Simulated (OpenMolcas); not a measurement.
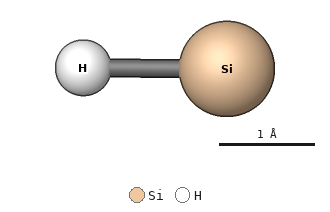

The input geometry (ball-and-stick view, seen on its broad side). Bond lengths as drawn: H–Si 1.52 Å.

Single-point calculation, with input and output: SiH (charge +1) (part 1 of 3)

System: SiH, charge +1.
Method: MRACPF/cc-pVDZ (OpenMolcas 26.06).

The geometry is that of the parent species in another charge or spin state. The geometry comes from this level: GFN2-xTB.

Output:
```
--- Start Module: gateway ---

                                              &GATEWAY

                       available to each process: 1.9 GB of memory, 1 thread

 Basis Set     1 Label: SI.CC-PVDZ
 Basis set is read from library:.
 basistype.tbl is not found

 Basis Set     2 Label: H.CC-PVDZ
 Basis set is read from library:.
 basistype.tbl is not found

++    Symmetry information:
      ---------------------

                    Character Table for C1

                             E
                    a        1  x, y, xy, Rz, z, xz, Ry, yz, Rx, I
--

++    Basis set information:
      ----------------------

      Basis set label: SI.CC-PVDZ.........

      Electronic valence basis set:
      ------------------
      Associated Effective Charge  14.000000 au
      Associated Actual Charge     14.000000 au
      Nuclear Model: Point charge

      Shell  nPrim  nBasis  Cartesian Spherical Contaminant
         s      12       4        X
         p       8       3        X
         d       1       1                 X

      Basis set label: H.CC-PVDZ.........

      Electronic valence basis set:
      ------------------
      Associated Effective Charge   1.000000 au
      Associated Actual Charge      1.000000 au
      Nuclear Model: Point charge

      Shell  nPrim  nBasis  Cartesian Spherical Contaminant
         s       4       2        X
         p       1       1        X
--

++    Molecular structure info:
      -------------------------

                    ************************************************
                    **** Cartesian Coordinates / bohr, angstrom ****
                    ************************************************

     Center  Label                x              y              z                     x              y              z
        1      SI1              0.000000       0.000000       0.000000              0.000000       0.000000       0.000000
        2      H2               0.000000       0.000000       2.865883              0.000000       0.000000       1.516560
--

            Nuclear Potential Energy              4.88505628 au

--- Stop Module: gateway /rc=_RC_ALL_IS_WELL_ ---

--- Start Module: seward ---

                                              &SEWARD

                       available to each process: 1.9 GB of memory, 1 thread

               SEWARD will generate:
                  Multipole Moment integrals up to order  2
                  Kinetic Energy integrals
                  Nuclear Attraction integrals (point charge)
                  One-Electron Hamiltonian integrals
                  Velocity integrals
                  Orbital angular momentum around (  0.0000   0.0000   0.0996 )
                  Velocity quadrupole around (  0.0000   0.0000   0.0996 )
                  Two-Electron Repulsion integrals

                   Integrals are discarded if absolute value <: 1.00E-14
                   Integral cutoff threshold is set to       <: 1.00E-16

            Nuclear Potential Energy              4.88505628 au

      Basis set specifications :
      Symmetry species         a
      Basis functions           23

--- Stop Module: seward /rc=_RC_ALL_IS_WELL_ ---

--- Start Module: rasscf ---

                                              &RASSCF

                       available to each process: 1.9 GB of memory, 1 thread

      Header of the ONEINT file:
      --------------------------

      OrdInt status: non-squared

      Cartesian coordinates in angstrom:
      -----------------------------------------------------
      No.  Label        X            Y            Z
      -----------------------------------------------------
       1   SI1        0.00000000   0.00000000   0.00000000
       2   H2         0.00000000   0.00000000   1.51656000
      -----------------------------------------------------
      Nuclear repulsion energy =    4.88505628

++    Wave function specifications:
      -----------------------------

      Number of closed shell electrons          10
      Number of electrons in active shells       4
      Max number of holes in RAS1 space          0
      Max nr of electrons in RAS3 space          0
      Number of inactive orbitals                5
      Number of active orbitals                  5
      Number of secondary orbitals              13
      Spin quantum number                      0.0
      State symmetry                             1
--

++    Orbital specifications:
      -----------------------

      Symmetry species                           1
                                                 a
      Frozen orbitals                            0
      Inactive orbitals                          5
      Active orbitals                            5
      RAS1 orbitals                              0
      RAS2 orbitals                              5
      RAS3 orbitals                              0
      Secondary orbitals                        13
      Deleted orbitals                           0
      Number of basis functions                 23
--

++    CI expansion specifications:
      ----------------------------

      Number of CSFs                            50
      Number of spin combinations               55
      Number of determinants                   100
      Number of root(s) required                 1
      Root chosen for geometry opt.              1
      CI root used                               1

      highest root included in the CI            1
      max. size of the explicit Hamiltonian     50
--

++    Optimization specifications:
      ----------------------------

      RASSCF algorithm: Conventional
      Maximum number of macro iterations       200
      Maximum number of SX iterations          100
      Threshold for RASSCF energy            1.000E-08
      Threshold for max MO rotation          1.000E-01
      Threshold for max BLB element          1.000E-04
      Level shift parameter                  5.000E-01
      Make Quasi-Newton update
--

      The MO-coefficients are taken from the file:
      step2.RasOrb
      Title: RASSCF average (pseudo-natural) orbitals

      Total molecular charge    1.00

      ************************************************************************************************************************
      *                                            Wave function control section                                             *
      ************************************************************************************************************************

                                         RASSCF iterations: Energy and convergence statistics
                                         ----------------------------------------------------

          iter iter root      energy       change     param      element    value   shift minimum  type update hh:mm:ss
 Nr of preliminary CI iterations:   1
        1   1    2    1  -289.20510185    0.00E+00   3.64E-06    6  19 1 -9.89E-07   0.00   0.00    SX    NO    0:00:00
        2   1    2    1  -289.20510185   -5.80E-12   1.31E-06    6  11 1  1.77E-07   0.00   0.00    SX    NO    0:00:00
        3   1    2    1  -289.20510185   -5.12E-13  -5.31E-07    6  11 1  1.01E-07   0.00   0.00    SX    NO    0:00:00
        4   1    2    1  -289.20510185   -1.19E-12  -2.22E-07    6  11 1  4.87E-08   0.00   0.00    SX    NO    0:00:00
      Convergence after  4 iterations
        5   1    2    1  -289.20510185   -2.84E-13  -2.22E-07    6  11 1  2.19E-08   0.00   0.00    SX    NO    0:00:00

      ************************************************************************************************************************
                                                      Wave function printout:
                       occupation of active orbitals, and spin coupling of open shells (u,d: Spin up or down)
      ************************************************************************************************************************

      Note: transformation to natural orbitals
      has been made, which may change the order of the CSFs.

      printout of CI-coefficients larger than  0.05 for root  1
      energy=    -289.205102
      conf/sym  11111     Coeff  Weight
             1  22000  -0.96605 0.93326
             8  20200   0.16464 0.02711
            10  20020   0.16464 0.02711
            25  02002   0.08917 0.00795

      Natural orbitals and occupation numbers for root  1
      sym 1:   1.979800   1.885556   0.055483   0.055483   0.023678

      ************************************************************************************************************************
      *                                                    Final results                                                     *
      ************************************************************************************************************************

++    Final optimization conditions:
      ------------------------------

      Average CI energy                            -289.20510185
      RASSCF energy for state  1                   -289.20510185
      Super-CI energy                                -0.00000000
      RASSCF energy change                           -0.00000000
      Max change in MO coefficients               8.621E-07
      Max non-diagonal density matrix element    -2.217E-07
      Maximum BLB matrix element                  2.195E-08
      (orbital pair   6,  11 in symmetry   1)
      Norm of electronic gradient            4.170E-08
--

      Final state energy(ies):
      ------------------------

::    RASSCF root number  1 Total energy:   -289.20510185
      Von Neumann Entropy (Root   1) =  0.45737

      Mulliken population analysis for root number:  1
      -----------------------------------------------

++    Molecular charges:
      ------------------

      Mulliken charges per centre
      ---------------------------

                SI1     H2
      Total   13.0222  0.9778

      N-E      0.9778  0.0222

      Total electronic charge=   14.000000

      Total            charge=    1.000000
--

      Expectation values of various properties for root number:  1
      -----------------------------------------------------------

++    Molecular properties:
      ---------------------

      Charge (e):
                      =    1.0000
      Dipole Moment (debye):
      Origin of the operator (angstrom)=    0.0000    0.0000    0.0527
                   X= -3.6301E-14               Y=  1.9629E-14               Z=  4.4547E-01           Total=  4.4547E-01
      Center of Charge (angstrom)
                     X=   -0.00000000               Y=    0.00000000               Z=    0.14547541
      Quadrupole Moment (debye*angstrom):
      Origin of the operator (angstrom)=    0.0000    0.0000    0.0527
                  XX= -8.5673E+00              XY=  3.7974E-15              XZ=  2.4898E-14              YY= -8.5673E+00
                  YZ= -7.2651E-16              ZZ= -1.1751E+01
      In traceless form (debye*angstrom)
                  XX=  1.5917E+00              XY=  5.6961E-15              XZ=  3.7347E-14              YY=  1.5917E+00
                  YZ= -1.0898E-15              ZZ= -3.1835E+00
--

      Average orbitals are written to the RASORB file
      Natural orbitals for root   1 are written to the RASORB.1 file
      Spin density orbitals for root   1 are written to the SPDORB.1 file

--- Stop Module: rasscf /rc=_RC_ALL_IS_WELL_ ---

--- Start Module: motra ---

                                               &MOTRA

                       available to each process: 1.9 GB of memory, 1 thread

      *** WARNING: Default frozen orbitals is overwritten by user input.
      *** Default values:   2

      Header of the integral files:

      Header of MO coefficients source file:
      * RASSCF average (pseudo-natural) orbitals

      Cartesian coordinates in angstrom:
      -----------------------------------------------------
      No.  Label        X            Y            Z
      -----------------------------------------------------
       1   SI1        0.00000000   0.00000000   0.00000000
       2   H2         0.00000000   0.00000000   1.51656000
      -----------------------------------------------------
      Nuclear repulsion energy =    4.88505628

      Orbital specifications:
      -----------------------

      Symmetry species:              1
      Number of basis functions:    23
      Frozen orbitals:               5
      Deleted orbitals:              0
      Number of orbitals used:      18

       SYMMETRY  BASIS FUNCTIONS       ORBITALS      INTEGRALS   CPU(SEC)  I/O(SEC)
        1 1 1 1   23  23  23  23    18  18  18  18       14706       0.00      0.00

       TOTAL CPU TIME(SEC)    0.00TOTAL I/O TIME(SEC)    0.00

--- Stop Module: motra /rc=_RC_ALL_IS_WELL_ ---

--- Start Module: guga ---

                                               &GUGA

                       available to each process: 1.9 GB of memory, 1 thread

      ************************************************************************************************************************
      *                                                        Title:                                                        *
      *                                                 (No title was given)                                                 *
      ************************************************************************************************************************

      ALL SINGLE AND DOUBLE REPLACEMENTS

      NUMBER OF ELECTRONS IN CI         4
      TOTAL SPIN QUANTUM NUMBER      0.00

              ORBITALS PER SYMMETRY
                  1
      INACTIVE    0
      ACTIVE      5
      VALENCE     0
      CORE        0
      ONEOCC      0
  Number of vertices                   36                   27

      INTERNAL CONFIGURATIONS (FORMAL)

      NUMBER OF VALENCE STATES              50
      NUMBER OF DOUBLET COUPLED SINGLES     40
      NUMBER OF TRIPLET COUPLED DOUBLES     10
      NUMBER OF SINGLET COUPLED DOUBLES     15

      OCCUPATION OF REFERENCE STATES

      REF.STATE  ORB: 1   2   3   4   5
          1           0   0   0   2   2
          2           0   0   1   1   2
          3           0   0   1   2   1
          4           0   0   2   0   2
          5           0   0   2   1   1
          6           0   0   2   2   0
          7           0   1   0   1   2
          8           0   1   0   2   1
          9           0   1   1   1   1
         10           0   1   1   0   2
         11           0   1   1   1   1
         12           0   1   1   2   0
         13           0   1   2   0   1
         14           0   1   2   1   0
         15           0   2   0   0   2
         16           0   2   0   1   1
         17           0   2   0   2   0
         18           0   2   1   0   1
         19           0   2   1   1   0
         20           0   2   2   0   0
         21           1   0   0   1   2
         22           1   0   0   2   1
         23           1   0   1   1   1
         24           1   0   1   0   2
         25           1   0   1   1   1
         26           1   0   1   2   0
         27           1   0   2   0   1
         28           1   0   2   1   0
         29           1   1   0   1   1
         30           1   1   1   0   1
         31           1   1   1   1   0
         32           1   1   0   0   2
         33           1   1   0   1   1
         34           1   1   0   2   0
         35           1   1   1   0   1
         36           1   1   1   1   0
         37           1   1   2   0   0
         38           1   2   0   0   1
         39           1   2   0   1   0
         40           1   2   1   0   0
         41           2   0   0   0   2
         42           2   0   0   1   1
         43           2   0   0   2   0
         44           2   0   1   0   1
         45           2   0   1   1   0
         46           2   0   2   0   0
         47           2   1   0   0   1
         48           2   1   0   1   0
         49           2   1   1   0   0
         50           2   2   0   0   0
      WAVE-FUNCTION SYMMETRY LABEL:  1
```

Run time: the OpenMolcas run behind this (2 atoms in its input) needed 2.5 s of wall time on one thread of AMD EPYC 7R43 (Zen 3). The command was `pymolcas step9.input > step9.log`. The host was shared with other jobs.
